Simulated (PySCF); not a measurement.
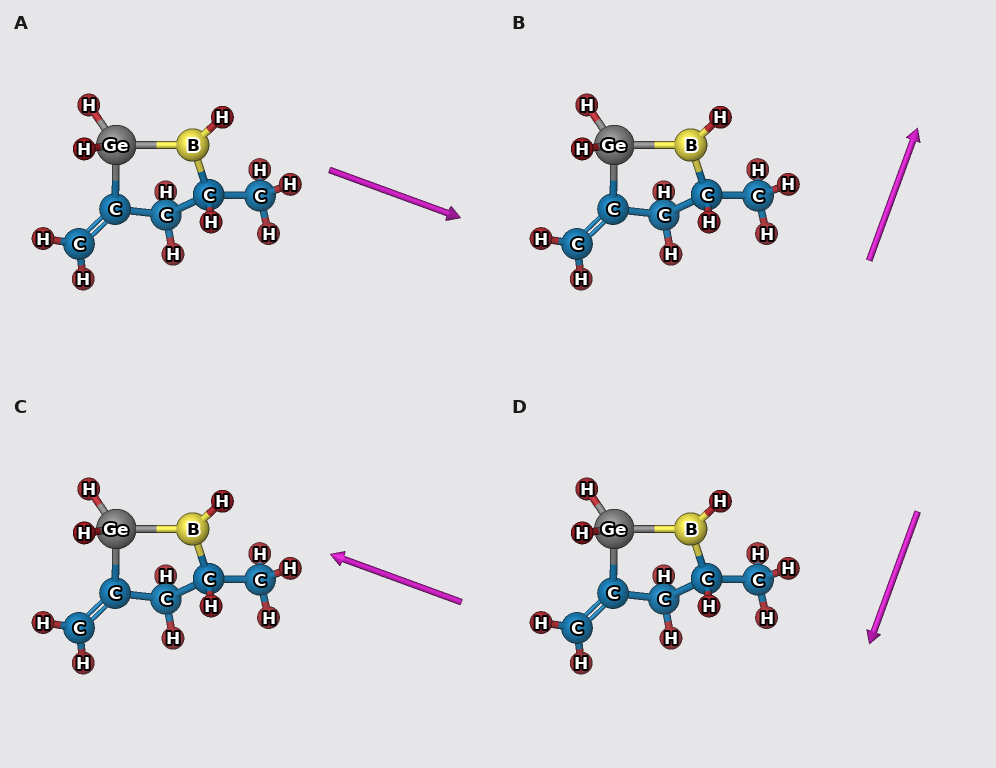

The same molecule four times, each with an arrow. The geometry was computed by an optimisation with GFN2-xTB. No frequency run is at hand to confirm it as a minimum. Properties computed with PBE0/def2-SVPD, gas phase (PySCF 2.14.0).

> Which arrow points along the dipole moment, from the negative to the positive end?

A. The dipole moment is 1.22 D.

The geometry is semi-empirical. Around B, Ge such bond lengths and angles can be off by a tenth of an ångström or more and by several degrees, and values that hang on the shape move with them.

Time and hardware: the TDDFT PBE0/def2-SVPD run behind this (18 atoms in its input) took 65 s (wall time) on one thread of Arm Neoverse V1, with a peak memory of 0.98 GiB. The host was shared with other jobs.
